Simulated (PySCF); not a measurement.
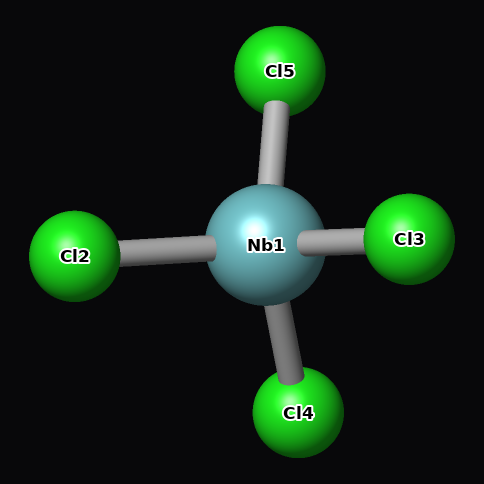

The thickness of each stick grows with its Mayer bond order. State: charge +1, singlet. The geometry was computed by an optimisation with B3LYP/def2-SVP with core potentials. Computed with B3LYP/def2-SVP, core potentials on Nb (PySCF 2.14.0).

List the Mayer bond orders of Nb1–Cl2 (one bond of each equivalent set).

```json
{"bond": "Nb1–Cl2", "Mayer order": "1.54", "length (Å)": "2.220"}
```

The search tried a few shapes and spins; others may lie lower.

Run time: the PySCF run behind this (5 atoms in its input) took 54 s of wall time on 2 threads of Arm Neoverse N1. The host was shared with other jobs, which can slow a run.
